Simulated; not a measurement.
## Run report: TaNH5Cl3O, molecular dynamics (part 1 of 3)

System: TaNH5Cl3O.
Method: RKS PBE-D4/def2-SVP.

It belongs to a series of runs on one base structure; here: dynamics from the highest image of the converged band. Figures and captions count atoms from 1; the log counts them from 0 in places.

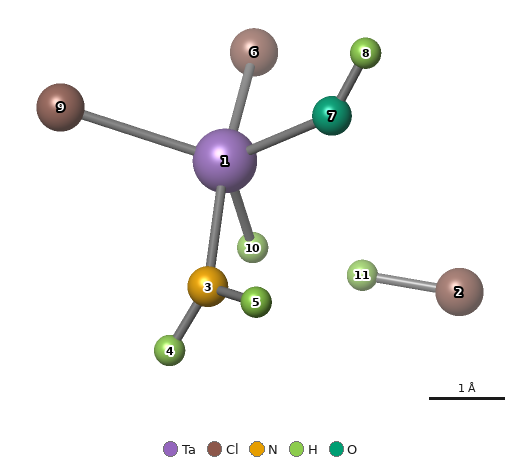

Fig. 1: The input geometry (ball-and-stick view, seen at a tilt; atoms are numbered from 1 in the order of the input). Sticks mark near contacts. Bond lengths as drawn: Cl–H 1.33 Å, Cl–Ta 2.32 to 2.37 Å, H–N 1.03 Å, H–O 0.97 Å, H–Ta 1.78 Å, N–Ta 1.99 Å and O–Ta 1.88 Å.

Key numbers

- outcome: finished
- mean temperature over the second half: 200 K
- trajectory: 200 steps, 100 fs
- ensemble: nve
- temperature in the input: 300.0 K
- time step: 0.5 fs
- potential energy (last step): −42710.9230 eV
- mean-field energy (last step): −42710.6309 eV
- largest force (length of the vector) (last step): 1.440 eV/Å
- hardware: 4 threads of Arm Neoverse V2, 24 GiB of memory available, shared host
- wall time: 7.5 min (CPU time 29 min)
- peak memory: 0.22 GiB

Notes

So short a trajectory is not equilibrated.

The input
```yaml
crystal:
  periodic: [false, false, false]
  atoms:
    - { symbol: Ta, position_ang: [-0.603571, -0.309605, 0.061475] }
    - { symbol: Cl, position_ang: [3.147244, 0.425445, -0.186798] }
    - { symbol: "N", position_ang: [-0.166139, -0.697527, 1.962387] }
    - { symbol: H, position_ang: [0.094611, -1.584347, 2.408518] }
    - { symbol: H, position_ang: [0.093527, 0.077745, 2.58709] }
    - { symbol: Cl, position_ang: [-0.467836, -0.338137, -2.307286] }
    - { symbol: O, position_ang: [-0.404354, 1.547625, 0.258586] }
    - { symbol: H, position_ang: [-0.678549, 2.35933, -0.201935] }
    - { symbol: Cl, position_ang: [-2.635472, -1.439224, 0.042685] }
    - { symbol: H, position_ang: [0.87541, -1.267208, -0.195678] }
    - { symbol: H, position_ang: [2.18053, -0.479897, -0.275146] }
basis:
  gaussian: { orbitals: def2-SVP }
hamiltonian:
  xc: pbe
  dispersion: d4
md:
  timestep: 0.5
  n_steps: 200
  ensemble: nve
  temperature: 300.0
  initial_velocities: maxwell_boltzmann
  seed: 11234
```

Launched with:
```bash
dft run input.yaml --threads 4 --pin off --max-ram 5120MiB --backend cpu --events-out ev --progress --plain --runs-dir out
```

Log
```
Engine: dft, aarch64-unknown-linux-gnu
Functional definition: PBE
  parameter kappa = 0.804
  parameter beta = 0.06672455060314922
  exchange = pbe_x(kappa = kappa, mu = beta*pi^2/3)
  correlation = pbe_c(beta = beta)
1494 factors; their error is unknown
mean field evaluation 1: about -42696.6341 eV, gradient 8.5e1 eV
mean field evaluation 2: about -42511.3755 eV, gradient 2.8e2 eV
mean field evaluation 4: about -42707.2020 eV, gradient 3.9e1 eV
mean field evaluation 8: about -42710.7925 eV, gradient 6.4e-1 eV
mean field evaluation 16: about -42710.7124 eV, gradient 2.8e-3 eV
mean field -42710.71236550 eV, -1569.5897290715 hartree, gradient 3.4e-5 eV, S^2 0.000000; 0 other end points of the search recorded, 0 dependent functions left out
the calculation of the forces begins
reference -42710.71243043 eV, -1569.5897314576 hartree; 42, 42 occupied and 97, 97 virtual orbitals, 1494 factors
md step     0: t =     0.00 fs  T =   300.0 K  F+E_penalty+E_count = -42711.00335061 eV  E_kin = 0.349002 eV  conserved = -42710.65434861 eV  (32 SCF iters)
these checks for a lower state are left out or cut short: starts, cluster_reference, orbital_swaps, neighbouring_geometries, increment
1494 factors; their error is unknown
mean field -42710.70739444 eV, -1569.5895463882 hartree, gradient 1.3e-5 eV, S^2 0.000000; 0 other end points of the search recorded, 0 dependent functions left out
the calculation of the forces begins
reference -42710.70745931 eV, -1569.5895487722 hartree; 42, 42 occupied and 97, 97 virtual orbitals, 1494 factors
md step     1: t =     0.50 fs  T =   295.7 K  F+E_penalty+E_count = -42710.99821816 eV  E_kin = 0.344033 eV  conserved = -42710.65418540 eV  (34 SCF iters, 3 dispersion substeps)
[... from here on the SCF iterations and repeated set-up lines of each step are left out, up to the last step ...]
md step     2: t =     1.00 fs  T =   284.4 K  F+E_penalty+E_count = -42710.98466685 eV  E_kin = 0.330807 eV  conserved = -42710.65386017 eV  (34 SCF iters, 3 dispersion substeps)
md step     3: t =     1.50 fs  T =   270.0 K  F+E_penalty+E_count = -42710.96765155 eV  E_kin = 0.314136 eV  conserved = -42710.65351525 eV  (34 SCF iters, 3 dispersion substeps)
md step     4: t =     2.00 fs  T =   257.2 K  F+E_penalty+E_count = -42710.95253283 eV  E_kin = 0.299263 eV  conserved = -42710.65326942 eV  (34 SCF iters, 3 dispersion substeps)
md step     5: t =     2.50 fs  T =   249.3 K  F+E_penalty+E_count = -42710.94317024 eV  E_kin = 0.289977 eV  conserved = -42710.65319310 eV  (34 SCF iters, 3 dispersion substeps)
md step     6: t =     3.00 fs  T =   247.1 K  F+E_penalty+E_count = -42710.94077022 eV  E_kin = 0.287468 eV  conserved = -42710.65330226 eV  (34 SCF iters, 3 dispersion substeps)
md step     7: t =     3.50 fs  T =   249.3 K  F+E_penalty+E_count = -42710.94361738 eV  E_kin = 0.290058 eV  conserved = -42710.65355970 eV  (34 SCF iters, 3 dispersion substeps)
md step     8: t =     4.00 fs  T =   252.6 K  F+E_penalty+E_count = -42710.94768376 eV  E_kin = 0.293805 eV  conserved = -42710.65387856 eV  (33 SCF iters, 3 dispersion substeps)
md step     9: t =     4.50 fs  T =   252.6 K  F+E_penalty+E_count = -42710.94804004 eV  E_kin = 0.293905 eV  conserved = -42710.65413542 eV  (33 SCF iters, 3 dispersion substeps)
md step    10: t =     5.00 fs  T =   246.4 K  F+E_penalty+E_count = -42710.94081281 eV  E_kin = 0.286606 eV  conserved = -42710.65420670 eV  (33 SCF iters, 3 dispersion substeps)
md step    11: t =     5.50 fs  T =   233.0 K  F+E_penalty+E_count = -42710.92507752 eV  E_kin = 0.271047 eV  conserved = -42710.65403081 eV  (34 SCF iters, 3 dispersion substeps)
md step    12: t =     6.00 fs  T =   215.0 K  F+E_penalty+E_count = -42710.90372748 eV  E_kin = 0.250060 eV  conserved = -42710.65366741 eV  (33 SCF iters, 3 dispersion substeps)
md step    13: t =     6.50 fs  T =   197.0 K  F+E_penalty+E_count = -42710.88246941 eV  E_kin = 0.229172 eV  conserved = -42710.65329692 eV  (34 SCF iters, 3 dispersion substeps)
md step    14: t =     7.00 fs  T =   183.9 K  F+E_penalty+E_count = -42710.86703112 eV  E_kin = 0.213905 eV  conserved = -42710.65312648 eV  (34 SCF iters, 3 dispersion substeps)
md step    15: t =     7.50 fs  T =   177.8 K  F+E_penalty+E_count = -42710.86003566 eV  E_kin = 0.206785 eV  conserved = -42710.65325071 eV  (33 SCF iters, 3 dispersion substeps)
md step    16: t =     8.00 fs  T =   177.1 K  F+E_penalty+E_count = -42710.85958281 eV  E_kin = 0.205998 eV  conserved = -42710.65358529 eV  (33 SCF iters, 3 dispersion substeps)
md step    17: t =     8.50 fs  T =   177.6 K  F+E_penalty+E_count = -42710.86051251 eV  E_kin = 0.206582 eV  conserved = -42710.65393054 eV  (34 SCF iters, 3 dispersion substeps)
md step    18: t =     9.00 fs  T =   174.8 K  F+E_penalty+E_count = -42710.85741301 eV  E_kin = 0.203305 eV  conserved = -42710.65410780 eV  (34 SCF iters, 3 dispersion substeps)
md step    19: t =     9.50 fs  T =   166.2 K  F+E_penalty+E_count = -42710.84737387 eV  E_kin = 0.193320 eV  conserved = -42710.65405342 eV  (34 SCF iters, 3 dispersion substeps)
md step    20: t =    10.00 fs  T =   152.3 K  F+E_penalty+E_count = -42710.83104295 eV  E_kin = 0.177222 eV  conserved = -42710.65382135 eV  (34 SCF iters, 3 dispersion substeps)
md step    21: t =    10.50 fs  T =   136.1 K  F+E_penalty+E_count = -42710.81187487 eV  E_kin = 0.158348 eV  conserved = -42710.65352666 eV  (33 SCF iters, 3 dispersion substeps)
md step    22: t =    11.00 fs  T =   121.3 K  F+E_penalty+E_count = -42710.79438131 eV  E_kin = 0.141097 eV  conserved = -42710.65328433 eV  (33 SCF iters, 3 dispersion substeps)
md step    23: t =    11.50 fs  T =   111.0 K  F+E_penalty+E_count = -42710.78232546 eV  E_kin = 0.129154 eV  conserved = -42710.65317164 eV  (33 SCF iters, 3 dispersion substeps)
md step    24: t =    12.00 fs  T =   106.8 K  F+E_penalty+E_count = -42710.77747460 eV  E_kin = 0.124259 eV  conserved = -42710.65321563 eV  (33 SCF iters, 3 dispersion substeps)
md step    25: t =    12.50 fs  T =   108.1 K  F+E_penalty+E_count = -42710.77915349 eV  E_kin = 0.125761 eV  conserved = -42710.65339255 eV  (35 SCF iters, 3 dispersion substeps)
md step    26: t =    13.00 fs  T =   112.6 K  F+E_penalty+E_count = -42710.78461774 eV  E_kin = 0.130982 eV  conserved = -42710.65363579 eV  (34 SCF iters, 3 dispersion substeps)
md step    27: t =    13.50 fs  T =   117.1 K  F+E_penalty+E_count = -42710.79012264 eV  E_kin = 0.136271 eV  conserved = -42710.65385180 eV  (35 SCF iters, 3 dispersion substeps)
md step    28: t =    14.00 fs  T =   119.0 K  F+E_penalty+E_count = -42710.79240328 eV  E_kin = 0.138453 eV  conserved = -42710.65395051 eV  (35 SCF iters, 3 dispersion substeps)
md step    29: t =    14.50 fs  T =   117.1 K  F+E_penalty+E_count = -42710.79006041 eV  E_kin = 0.136173 eV  conserved = -42710.65388767 eV  (33 SCF iters, 3 dispersion substeps)
md step    30: t =    15.00 fs  T =   112.2 K  F+E_penalty+E_count = -42710.78421153 eV  E_kin = 0.130518 eV  conserved = -42710.65369394 eV  (34 SCF iters, 3 dispersion substeps)
md step    31: t =    15.50 fs  T =   107.0 K  F+E_penalty+E_count = -42710.77798436 eV  E_kin = 0.124520 eV  conserved = -42710.65346441 eV  (34 SCF iters, 3 dispersion substeps)
md step    32: t =    16.00 fs  T =   104.6 K  F+E_penalty+E_count = -42710.77502797 eV  E_kin = 0.121718 eV  conserved = -42710.65330957 eV  (33 SCF iters, 3 dispersion substeps)
md step    33: t =    16.50 fs  T =   107.0 K  F+E_penalty+E_count = -42710.77779277 eV  E_kin = 0.124492 eV  conserved = -42710.65330077 eV  (34 SCF iters, 3 dispersion substeps)
md step    34: t =    17.00 fs  T =   114.3 K  F+E_penalty+E_count = -42710.78641816 eV  E_kin = 0.132977 eV  conserved = -42710.65344069 eV  (34 SCF iters, 3 dispersion substeps)
md step    35: t =    17.50 fs  T =   124.7 K  F+E_penalty+E_count = -42710.79869953 eV  E_kin = 0.145037 eV  conserved = -42710.65366286 eV  (34 SCF iters, 3 dispersion substeps)
md step    36: t =    18.00 fs  T =   135.2 K  F+E_penalty+E_count = -42710.81112880 eV  E_kin = 0.157267 eV  conserved = -42710.65386184 eV  (34 SCF iters, 3 dispersion substeps)
md step    37: t =    18.50 fs  T =   143.2 K  F+E_penalty+E_count = -42710.82052724 eV  E_kin = 0.166580 eV  conserved = -42710.65394724 eV  (35 SCF iters, 3 dispersion substeps)
md step    38: t =    19.00 fs  T =   147.5 K  F+E_penalty+E_count = -42710.82544793 eV  E_kin = 0.171558 eV  conserved = -42710.65389029 eV  (33 SCF iters, 3 dispersion substeps)
md step    39: t =    19.50 fs  T =   148.6 K  F+E_penalty+E_count = -42710.82663857 eV  E_kin = 0.172906 eV  conserved = -42710.65373256 eV  (33 SCF iters, 3 dispersion substeps)
md step    40: t =    20.00 fs  T =   148.6 K  F+E_penalty+E_count = -42710.82642924 eV  E_kin = 0.172874 eV  conserved = -42710.65355547 eV  (33 SCF iters, 3 dispersion substeps)
md step    41: t =    20.50 fs  T =   149.6 K  F+E_penalty+E_count = -42710.82749753 eV  E_kin = 0.174062 eV  conserved = -42710.65343596 eV  (34 SCF iters, 3 dispersion substeps)
md step    42: t =    21.00 fs  T =   153.2 K  F+E_penalty+E_count = -42710.83167205 eV  E_kin = 0.178256 eV  conserved = -42710.65341640 eV  (34 SCF iters, 3 dispersion substeps)
md step    43: t =    21.50 fs  T =   159.7 K  F+E_penalty+E_count = -42710.83926664 eV  E_kin = 0.185775 eV  conserved = -42710.65349160 eV  (33 SCF iters, 3 dispersion substeps)
md step    44: t =    22.00 fs  T =   168.1 K  F+E_penalty+E_count = -42710.84914847 eV  E_kin = 0.195533 eV  conserved = -42710.65361591 eV  (33 SCF iters, 3 dispersion substeps)
md step    45: t =    22.50 fs  T =   176.8 K  F+E_penalty+E_count = -42710.85944269 eV  E_kin = 0.205718 eV  conserved = -42710.65372469 eV  (33 SCF iters, 3 dispersion substeps)
md step    46: t =    23.00 fs  T =   184.6 K  F+E_penalty+E_count = -42710.86851976 eV  E_kin = 0.214750 eV  conserved = -42710.65376959 eV  (33 SCF iters, 3 dispersion substeps)
md step    47: t =    23.50 fs  T =   190.8 K  F+E_penalty+E_count = -42710.87572551 eV  E_kin = 0.221977 eV  conserved = -42710.65374895 eV  (34 SCF iters, 3 dispersion substeps)
md step    48: t =    24.00 fs  T =   195.7 K  F+E_penalty+E_count = -42710.88140086 eV  E_kin = 0.227693 eV  conserved = -42710.65370765 eV  (33 SCF iters, 3 dispersion substeps)
md step    49: t =    24.50 fs  T =   199.9 K  F+E_penalty+E_count = -42710.88622342 eV  E_kin = 0.232530 eV  conserved = -42710.65369305 eV  (33 SCF iters, 3 dispersion substeps)
md step    50: t =    25.00 fs  T =   203.6 K  F+E_penalty+E_count = -42710.89051314 eV  E_kin = 0.236806 eV  conserved = -42710.65370671 eV  (33 SCF iters, 3 dispersion substeps)
md step    51: t =    25.50 fs  T =   206.7 K  F+E_penalty+E_count = -42710.89417255 eV  E_kin = 0.240460 eV  conserved = -42710.65371272 eV  (34 SCF iters, 3 dispersion substeps)
md step    52: t =    26.00 fs  T =   209.3 K  F+E_penalty+E_count = -42710.89715822 eV  E_kin = 0.243465 eV  conserved = -42710.65369284 eV  (34 SCF iters, 3 dispersion substeps)
md step    53: t =    26.50 fs  T =   211.5 K  F+E_penalty+E_count = -42710.89972518 eV  E_kin = 0.246050 eV  conserved = -42710.65367534 eV  (34 SCF iters, 3 dispersion substeps)
md step    54: t =    27.00 fs  T =   213.5 K  F+E_penalty+E_count = -42710.90205371 eV  E_kin = 0.248358 eV  conserved = -42710.65369605 eV  (34 SCF iters, 3 dispersion substeps)
md step    55: t =    27.50 fs  T =   214.9 K  F+E_penalty+E_count = -42710.90377532 eV  E_kin = 0.250027 eV  conserved = -42710.65374788 eV  (33 SCF iters, 3 dispersion substeps)
md step    56: t =    28.00 fs  T =   215.2 K  F+E_penalty+E_count = -42710.90408475 eV  E_kin = 0.250299 eV  conserved = -42710.65378544 eV  (34 SCF iters, 3 dispersion substeps)
md step    57: t =    28.50 fs  T =   213.7 K  F+E_penalty+E_count = -42710.90238684 eV  E_kin = 0.248614 eV  conserved = -42710.65377286 eV  (34 SCF iters, 3 dispersion substeps)
md step    58: t =    29.00 fs  T =   210.7 K  F+E_penalty+E_count = -42710.89881312 eV  E_kin = 0.245095 eV  conserved = -42710.65371797 eV  (33 SCF iters, 3 dispersion substeps)
md step    59: t =    29.50 fs  T =   206.7 K  F+E_penalty+E_count = -42710.89412444 eV  E_kin = 0.240464 eV  conserved = -42710.65366086 eV  (33 SCF iters, 3 dispersion substeps)
md step    60: t =    30.00 fs  T =   202.4 K  F+E_penalty+E_count = -42710.88913936 eV  E_kin = 0.235502 eV  conserved = -42710.65363754 eV  (33 SCF iters, 3 dispersion substeps)
md step    61: t =    30.50 fs  T =   198.2 K  F+E_penalty+E_count = -42710.88420885 eV  E_kin = 0.230557 eV  conserved = -42710.65365194 eV  (33 SCF iters, 3 dispersion substeps)
md step    62: t =    31.00 fs  T =   193.8 K  F+E_penalty+E_count = -42710.87916679 eV  E_kin = 0.225495 eV  conserved = -42710.65367201 eV  (33 SCF iters, 3 dispersion substeps)
md step    63: t =    31.50 fs  T =   189.2 K  F+E_penalty+E_count = -42710.87380076 eV  E_kin = 0.220145 eV  conserved = -42710.65365585 eV  (34 SCF iters, 3 dispersion substeps)
md step    64: t =    32.00 fs  T =   184.7 K  F+E_penalty+E_count = -42710.86844608 eV  E_kin = 0.214853 eV  conserved = -42710.65359324 eV  (34 SCF iters, 3 dispersion substeps)
md step    65: t =    32.50 fs  T =   181.0 K  F+E_penalty+E_count = -42710.86409197 eV  E_kin = 0.210560 eV  conserved = -42710.65353155 eV  (34 SCF iters, 3 dispersion substeps)
md step    66: t =    33.00 fs  T =   178.9 K  F+E_penalty+E_count = -42710.86165915 eV  E_kin = 0.208112 eV  conserved = -42710.65354761 eV  (34 SCF iters, 3 dispersion substeps)
md step    67: t =    33.50 fs  T =   178.1 K  F+E_penalty+E_count = -42710.86088588 eV  E_kin = 0.207212 eV  conserved = -42710.65367361 eV  (33 SCF iters, 3 dispersion substeps)
md step    68: t =    34.00 fs  T =   177.1 K  F+E_penalty+E_count = -42710.85990312 eV  E_kin = 0.206060 eV  conserved = -42710.65384281 eV  (34 SCF iters, 3 dispersion substeps)
md step    69: t =    34.50 fs  T =   173.9 K  F+E_penalty+E_count = -42710.85623596 eV  E_kin = 0.202306 eV  conserved = -42710.65392963 eV  (34 SCF iters, 3 dispersion substeps)
md step    70: t =    35.00 fs  T =   167.4 K  F+E_penalty+E_count = -42710.84864224 eV  E_kin = 0.194786 eV  conserved = -42710.65385635 eV  (34 SCF iters, 3 dispersion substeps)
md step    71: t =    35.50 fs  T =   158.7 K  F+E_penalty+E_count = -42710.83823944 eV  E_kin = 0.184574 eV  conserved = -42710.65366558 eV  (34 SCF iters, 3 dispersion substeps)
md step    72: t =    36.00 fs  T =   149.9 K  F+E_penalty+E_count = -42710.82788389 eV  E_kin = 0.174400 eV  conserved = -42710.65348396 eV  (34 SCF iters, 3 dispersion substeps)
md step    73: t =    36.50 fs  T =   143.5 K  F+E_penalty+E_count = -42710.82031531 eV  E_kin = 0.166899 eV  conserved = -42710.65341655 eV  (33 SCF iters, 3 dispersion substeps)
md step    74: t =    37.00 fs  T =   140.2 K  F+E_penalty+E_count = -42710.81658872 eV  E_kin = 0.163115 eV  conserved = -42710.65347387 eV  (34 SCF iters, 3 dispersion substeps)
md step    75: t =    37.50 fs  T =   139.5 K  F+E_penalty+E_count = -42710.81586094 eV  E_kin = 0.162270 eV  conserved = -42710.65359087 eV  (33 SCF iters, 3 dispersion substeps)
md step    76: t =    38.00 fs  T =   139.8 K  F+E_penalty+E_count = -42710.81630599 eV  E_kin = 0.162608 eV  conserved = -42710.65369797 eV  (34 SCF iters, 3 dispersion substeps)
md step    77: t =    38.50 fs  T =   139.6 K  F+E_penalty+E_count = -42710.81617117 eV  E_kin = 0.162407 eV  conserved = -42710.65376457 eV  (33 SCF iters, 3 dispersion substeps)
md step    78: t =    39.00 fs  T =   138.0 K  F+E_penalty+E_count = -42710.81430635 eV  E_kin = 0.160515 eV  conserved = -42710.65379126 eV  (34 SCF iters, 3 dispersion substeps)
md step    79: t =    39.50 fs  T =   134.5 K  F+E_penalty+E_count = -42710.81024151 eV  E_kin = 0.156465 eV  conserved = -42710.65377616 eV  (34 SCF iters, 3 dispersion substeps)
md step    80: t =    40.00 fs  T =   129.4 K  F+E_penalty+E_count = -42710.80425394 eV  E_kin = 0.150552 eV  conserved = -42710.65370225 eV  (34 SCF iters, 3 dispersion substeps)
md step    81: t =    40.50 fs  T =   123.8 K  F+E_penalty+E_count = -42710.79760058 eV  E_kin = 0.144040 eV  conserved = -42710.65356038 eV  (33 SCF iters, 3 dispersion substeps)
md step    82: t =    41.00 fs  T =   119.6 K  F+E_penalty+E_count = -42710.79257319 eV  E_kin = 0.139183 eV  conserved = -42710.65339004 eV  (34 SCF iters, 3 dispersion substeps)
md step    83: t =    41.50 fs  T =   119.1 K  F+E_penalty+E_count = -42710.79181812 eV  E_kin = 0.138530 eV  conserved = -42710.65328787 eV  (34 SCF iters, 3 dispersion substeps)
```
